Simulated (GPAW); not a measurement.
**Run report: PH3O, property calculation**

- system: PH3O
- method: mBEEF/plane waves, RKS, scalar-relativistic datasets (GPAW 26.7.0)

The run did not end well. The geometry comes from this level: GFN2-xTB.

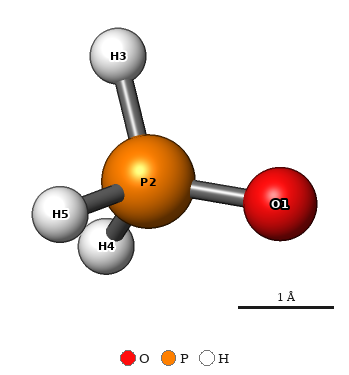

*The structure as given in the input (ball-and-stick view, seen at a tilt; atoms are numbered from 1 in the order of the input).*

The input (mol_sp.py)
```python
import numpy as np
from ase.dft.bee import BEEFEnsemble
from ase.io import read
from ase.units import Debye
from gpaw import GPAW, PW

atoms = read('mol.sdf')
atoms.center(vacuum=4.5)

gpaw_calc = GPAW(mode=PW(520), xc='mBEEF', maxiter=100, txt='-')
atoms.calc = gpaw_calc

energy = atoms.get_potential_energy()
print(f'Energy = {energy:.5f} eV')
forces = atoms.get_forces()
print('Forces (eV/Ang)')
for symbol, f in zip(atoms.symbols, forces):
    print(f'{symbol:2} {f[0]:9.4f} {f[1]:9.4f} {f[2]:9.4f}')
dipole = atoms.get_dipole_moment() / Debye
print(f'Dipole = {np.linalg.norm(dipole):.3f} D')
homo, lumo = gpaw_calc.get_homo_lumo()
print(f'HOMO = {homo:.3f} eV')
print(f'LUMO = {lumo:.3f} eV')
print(f'Gap: {lumo - homo:.3f} eV')

ensemble = BEEFEnsemble(atoms).get_ensemble_energies(2000)
spread = ensemble.std()
print(f'Ensemble spread         {spread:.3f} eV')
```

File mol.sdf
```

     RDKit          3D

  5  4  0  0  0  0  0  0  0  0999 V2000
   -1.3820   -0.3283    0.5330 O   0  0  0  0  0  0  0  0  0  0  0  0
   -0.0585   -0.0146    0.0225 P   0  0  0  0  0  5  0  0  0  0  0  0
    0.8071    0.5649    0.9394 H   0  0  0  0  0  0  0  0  0  0  0  0
    0.6637   -1.0983   -0.4549 H   0  0  0  0  0  0  0  0  0  0  0  0
   -0.0302    0.8764   -1.0400 H   0  0  0  0  0  0  0  0  0  0  0  0
  2  1  2  0
  3  2  1  0
  4  2  1  0
  5  2  1  0
M  END
$$$$
```

Launched with:
```bash
python3 mol_sp.py
```

Log
```
__  _  _
 | _ |_)|_||  |
 |__||  | ||/\| - 26.7.0

units:  Angstrom and eV
cores:  1
OpenMP: False

Versions:
  Python: 3.12.14
  ASE:    3.29.0
  Numpy:  2.5.5
  Scipy:  1.18.1
  Libxc:  7.0.0

        _gpaw.cpython-312-x86_64-linux-gnu.so

Input parameters:
  mode=PW(ecut=520.0),
  maxiter=100,
  xc=XC(name='mBEEF')

Diagonalizing LCAO Hamiltonian
Converting LCAO to pw mode
        .--------------------------.
       /|                          |
      / |                          |
     /  |                          |
    /   |                          |
   /    |                          |
  /     |                          |
 *      |                          |
 |      |            H             |
 |      |      O                   |
 |      |          P               |
 |      |          HH              |
 |      |                          |
 |      .--------------------------.
 |     /                          /
 |    /                          /
 |   /                          /
 |  /                          /
 | /                          /
 |/                          /
 *--------------------------*

Atoms  # Å, Bohr magnetons
|   | symbol |        x |        y |        z |    initial magnetic moments |
|---|--------|----------|----------|----------|-----------------------------|
| 0 |      O | 4.500000 | 5.270000 | 6.073000 | ( 0.0000,  0.0000,  0.0000) |
| 1 |      P | 5.823500 | 5.583700 | 5.562500 | ( 0.0000,  0.0000,  0.0000) |
| 2 |      H | 6.689100 | 6.163200 | 6.479400 | ( 0.0000,  0.0000,  0.0000) |
| 3 |      H | 6.545700 | 4.500000 | 5.085100 | ( 0.0000,  0.0000,  0.0000) |
| 4 |      H | 5.851800 | 6.474700 | 4.500000 | ( 0.0000,  0.0000,  0.0000) |

Unit cell  # Å
| periodic |         x |         y |         z |   lengths |    angles |
|----------|-----------|-----------|-----------|-----------|-----------|
|       no | 11.189100 |  0.000000 |  0.000000 | 11.189100 | 90.000000 |
|       no |  0.000000 | 10.974700 |  0.000000 | 10.974700 | 90.000000 |
|       no |  0.000000 |  0.000000 | 10.979400 | 10.979400 | 90.000000 |

Number of symmetries: 1
Symmetry operations  # r_c * U_cc + t_c -> r_c
|   | kind |            matrix            |
|---|------|------------------------------|
| 0 |  E   |  1, 0, 0,  0, 1, 0,  0, 0, 1 |

BZ-sampling:
  Number of BZ points: 1
  Number of IBZ points: 1

  Monkhorst-Pack size: [1, 1, 1]
  Monkhorst-Pack shift: [0, 0, 0]

K-points  # in reciprocal-cell coordinates
|   |                                coordinates |     weight |
|---|--------------------------------------------|------------|
| 0 | (  0.00000000,   0.00000000,   0.00000000) | 1.00000000 |

Plane wave coefficients: 18185
Cutoff: 520.0 eV

Spin-components: 1 (collinear spins)
Bands:           11
Projectors:      19
Spin-degeneracy: 2
Datatype:        float64

  Storage: CPU
  Wave functions: 3_200_560 bytes (3_200_560 per core)
  Projectors: 7_855_920 bytes (7_855_920 per core)

Parallelization:
  kpt:    1
  domain: 1
  band:   1

Density:
  Valence electrons: 14.0
  Components: 1
  Grid points: [60 60 60]
  Charge: 0.0  # |e|

Potential:
  Grid points: [60 60 60]

species:
  O:
    name:    Oxygen
    Z:       8.0
    valence: 6
    core:    2
    charge:  0.0  # [|e|]
    file:    O.PBE.gz
    compensation charges:
      type: gauss
      rc: 0.21  # [Å]
      lmax: 2
    cutoffs:
      filter: 1.17  # [Å]
      core: 0.83  # [Å]
    projectors
    | kind |    occ | energy [eV] | rcut [Å] |
    |------|--------|-------------|----------|
    |   2s |  2.000 |     -23.961 |    0.688 |
    |   2p |  4.000 |      -9.029 |    0.598 |
    |    s |        |       3.251 |    0.688 |
    |    p |        |      18.182 |    0.598 |
    |    d |        |       0.000 |    0.619 |

    Using partial waves for O as LCAO basis

  P:
    name:    Phosphorus
    Z:       15.0
    valence: 5
    core:    10
    charge:  0.0  # [|e|]
    file:    P.PBE.gz
    compensation charges:
      type: gauss
      rc: 0.30  # [Å]
      lmax: 2
    cutoffs:
      filter: 1.69  # [Å]
      core: 1.81  # [Å]
    projectors
    | kind |    occ | energy [eV] | rcut [Å] |
    |------|--------|-------------|----------|
    |   3s |  2.000 |     -13.968 |    0.953 |
    |   3p |  3.000 |      -5.506 |    0.953 |
    |    s |        |      13.244 |    0.953 |
    |    p |        |      21.705 |    0.953 |
    |    d |        |       0.000 |    0.953 |

    Using partial waves for P as LCAO basis

  H:
    name:    Hydrogen
    Z:       1.0
    valence: 1
    core:    0
    charge:  0.0  # [|e|]
    file:    H.PBE.gz
    compensation charges:
      type: gauss
      rc: 0.15  # [Å]
      lmax: 2
    cutoffs:
      filter: 0.85  # [Å]
      core: 0.53  # [Å]
    projectors
    | kind |    occ | energy [eV] | rcut [Å] |
    |------|--------|-------------|----------|
    |   1s |  1.000 |      -6.494 |    0.476 |
    |    s |        |      20.717 |    0.476 |
    |    p |        |       0.000 |    0.476 |

    Using partial waves for H as LCAO basis

Reference energy: -11381.236447  # eV

eigensolver:
  PPCG
  Converge bands: occupied
  niter=2

density mixing:
  MSR1-Mixer
  Pratt-step length: 0.05
  Maximum mixing coefficient: 0.75
  Old densities: 10
  SVD Regularization: 0.005
  Good broyden scale: 1.0
  Trust region scale: 1.0
  Backstep threshold: 4.0
  History deletion threshold: 6.0
  Fourier metric: weight=20.0, sigma=0.015

occupation numbers:
  # Zero width

poisson solver:
  ecut: 4160.0  # eV

xc functional:
  name: mBEEF with 2 nearest neighbor stencil

Initialization done in: 4.131 s

convergence criteria:
- Maximum [total energy] change in last 3 cyles: 0.0005 eV / valence electron
- Maximum integral of absolute [dens]ity change: 0.0001 electrons / valence electron
- Maximum integral of absolute [eigenst]ate change: 4e-08 eV^2 / valence electron
maximum number of iterations: 100

SCF iterations
|iter     |     time |      energy | eigst |  dens |
|---------|----------|-------------|-------|-------|
|iter:   1| 00:00:04 |  -63.872166 | +0.47 |       |
|iter:   2| 00:00:07 |  -55.991662 | -0.99 | -0.59 |
|iter:   3| 00:00:09 |  -55.373453 | -0.41 | -0.64 |
|iter:   4| 00:00:11 |  -55.546080 | -1.19 | -1.00 |
|iter:   5| 00:00:13 |  -55.535032 | -1.90 | -1.31 |
|iter:   6| 00:00:15 |  -55.549136 | -2.71 | -2.05 |
|iter:   7| 00:00:18 |  -55.548684 | -3.25 | -2.33 |
|iter:   8| 00:00:20 |  -55.548684c| -4.52 | -2.98 |
|iter:   9| 00:00:22 |  -55.548709c| -5.21 | -3.55 |
|iter:  10| 00:00:25 |  -55.548712c| -5.68 | -3.96 |
|iter:  11| 00:00:28 |  -55.548712c| -6.36 | -4.68c|
|iter:  12| 00:00:30 |  -55.548712c| -6.42 | -4.99c|
|iter:  13| 00:00:32 |  -55.548712c| -6.37 | -5.30c|
|iter:  14| 00:00:35 |  -55.548712c| -6.54 | -5.41c|
|iter:  15| 00:00:38 |  -55.548712c| -6.64 | -5.57c|
|iter:  16| 00:00:41 |  -55.548712c| -6.59 | -5.69c|
|iter:  17| 00:00:44 |  -55.548712c| -6.61 | -5.65c|
|iter:  18| 00:00:47 |  -55.548712c| -6.54 | -5.75c|
|iter:  19| 00:00:49 |  -55.548712c| -6.61 | -5.63c|
|iter:  20| 00:00:52 |  -55.548712c| -6.57 | -5.77c|
|iter:  21| 00:00:55 |  -55.548712c| -6.40 | -5.68c|
|iter:  22| 00:00:58 |  -55.548712c| -6.43 | -5.72c|
|iter:  23| 00:01:02 |  -55.548712c| -6.45 | -5.73c|
|iter:  24| 00:01:06 |  -55.548712c| -6.45 | -5.84c|
|iter:  25| 00:01:08 |  -55.548712c| -6.62 | -5.79c|
|iter:  26| 00:01:10 |  -55.548712c| -6.68 | -5.83c|
|iter:  27| 00:01:12 |  -55.548712c| -6.56 | -5.78c|
|iter:  28| 00:01:15 |  -55.548712c| -6.52 | -5.90c|
|iter:  29| 00:01:17 |  -55.548712c| -6.59 | -5.83c|
|iter:  30| 00:01:20 |  -55.548712c| -6.64 | -5.79c|
|iter:  31| 00:01:22 |  -55.548712c| -6.66 | -5.86c|
|iter:  32| 00:01:24 |  -55.548712c| -6.64 | -5.85c|
|iter:  33| 00:01:26 |  -55.548712c| -6.57 | -5.85c|
|iter:  34| 00:01:29 |  -55.548712c| -6.56 | -5.89c|
|iter:  35| 00:01:31 |  -55.548712c| -6.68 | -5.76c|
|iter:  36| 00:01:33 |  -55.548712c| -6.66 | -5.84c|
|iter:  37| 00:01:35 |  -55.548712c| -6.67 | -5.83c|
|iter:  38| 00:01:37 |  -55.548712c| -6.62 | -5.86c|
|iter:  39| 00:01:40 |  -55.548712c| -6.61 | -5.74c|
|iter:  40| 00:01:42 |  -55.548712c| -6.54 | -5.83c|
|iter:  41| 00:01:45 |  -55.548712c| -6.45 | -5.74c|
|iter:  42| 00:01:48 |  -55.548721c| -5.31 | -5.76c|
|iter:  43| 00:01:50 |  -55.548712c| -5.95 | -4.76c|
|iter:  44| 00:01:53 |  -55.548712c| -6.30 | -5.45c|
|iter:  45| 00:01:55 |  -55.548712c| -6.44 | -5.55c|
|iter:  46| 00:01:58 |  -55.548712c| -6.63 | -5.80c|
|iter:  47| 00:02:00 |  -55.548712c| -6.58 | -5.73c|
|iter:  48| 00:02:03 |  -55.548712c| -6.62 | -5.79c|
|iter:  49| 00:02:06 |  -55.548712c| -6.64 | -5.80c|
|iter:  50| 00:02:08 |  -55.548712c| -6.58 | -5.86c|
|iter:  51| 00:02:11 |  -55.548712c| -6.58 | -5.78c|
|iter:  52| 00:02:13 |  -55.548712c| -6.63 | -5.80c|
|iter:  53| 00:02:17 |  -55.548712c| -6.65 | -5.80c|
|iter:  54| 00:02:20 |  -55.548712c| -6.65 | -5.84c|
|iter:  55| 00:02:23 |  -55.548712c| -6.62 | -5.81c|
|iter:  56| 00:02:26 |  -55.548712c| -6.60 | -5.83c|
|iter:  57| 00:02:29 |  -55.548712c| -6.59 | -5.81c|
|iter:  58| 00:02:31 |  -55.548712c| -6.56 | -5.79c|
|iter:  59| 00:02:33 |  -55.548712c| -6.65 | -5.83c|
|iter:  60| 00:02:36 |  -55.548712c| -6.59 | -5.87c|
|iter:  61| 00:02:38 |  -55.548712c| -6.55 | -5.76c|
|iter:  62| 00:02:40 |  -55.548712c| -6.60 | -5.76c|
|iter:  63| 00:02:43 |  -55.548712c| -6.64 | -5.78c|
|iter:  64| 00:02:45 |  -55.548712c| -6.72 | -5.81c|
|iter:  65| 00:02:47 |  -55.548712c| -6.63 | -5.83c|
|iter:  66| 00:02:50 |  -55.548712c| -6.58 | -5.86c|
|iter:  67| 00:02:52 |  -55.548712c| -6.67 | -5.83c|
|iter:  68| 00:02:55 |  -55.548712c| -6.68 | -5.82c|
|iter:  69| 00:02:57 |  -55.548712c| -6.67 | -5.73c|
|iter:  70| 00:02:59 |  -55.548712c| -6.61 | -5.78c|
|iter:  71| 00:03:02 |  -55.548712c| -6.67 | -5.77c|
|iter:  72| 00:03:04 |  -55.548712c| -6.72 | -5.87c|
|iter:  73| 00:03:07 |  -55.548712c| -6.71 | -5.89c|
|iter:  74| 00:03:09 |  -55.548712c| -6.67 | -5.83c|
|iter:  75| 00:03:12 |  -55.548712c| -6.67 | -5.80c|
|iter:  76| 00:03:14 |  -55.548712c| -6.67 | -5.82c|
|iter:  77| 00:03:17 |  -55.548712c| -6.61 | -5.77c|
|iter:  78| 00:03:20 |  -55.548712c| -6.55 | -5.78c|
|iter:  79| 00:03:23 |  -55.548712c| -6.61 | -5.75c|
|iter:  80| 00:03:26 |  -55.548712c| -6.64 | -5.82c|
|iter:  81| 00:03:28 |  -55.548712c| -6.52 | -5.76c|
|iter:  82| 00:03:31 |  -55.548712c| -6.55 | -5.77c|
|iter:  83| 00:03:33 |  -55.548712c| -6.62 | -5.83c|
|iter:  84| 00:03:36 |  -55.548712c| -6.52 | -5.81c|
|iter:  85| 00:03:38 |  -55.548712c| -6.51 | -5.77c|
|iter:  86| 00:03:40 |  -55.548712c| -6.61 | -5.77c|
|iter:  87| 00:03:43 |  -55.548712c| -6.63 | -5.78c|
|iter:  88| 00:03:45 |  -55.548712c| -6.64 | -5.78c|
|iter:  89| 00:03:47 |  -55.548712c| -6.63 | -5.77c|
|iter:  90| 00:03:49 |  -55.548712c| -6.62 | -5.74c|
|iter:  91| 00:03:51 |  -55.548712c| -6.56 | -5.77c|
|iter:  92| 00:03:53 |  -55.548712c| -6.55 | -5.73c|
|iter:  93| 00:03:56 |  -55.548712c| -6.58 | -5.75c|
|iter:  94| 00:03:58 |  -55.548712c| -6.58 | -5.82c|
|iter:  95| 00:04:00 |  -55.548712c| -6.60 | -5.77c|
|iter:  96| 00:04:03 |  -55.548712c| -6.57 | -5.79c|
|iter:  97| 00:04:05 |  -55.548712c| -6.56 | -5.74c|
|iter:  98| 00:04:07 |  -55.548712c| -6.63 | -5.77c|
|iter:  99| 00:04:09 |  -55.548712c| -6.48 | -5.77c|
|iter: 100| 00:04:11 |  -55.548712c| -6.46 | -5.77c|
gpaw.KohnShamConvergenceError
```

What the run reported

```tsv
quantity	value
outcome	not converged
hardware	1 thread of Intel Xeon (Sapphire Rapids), 64 GiB of memory available, shared host
wall time	4.2 min
peak memory	0.61 GiB
```

The run did not converge. Its last values are not results.
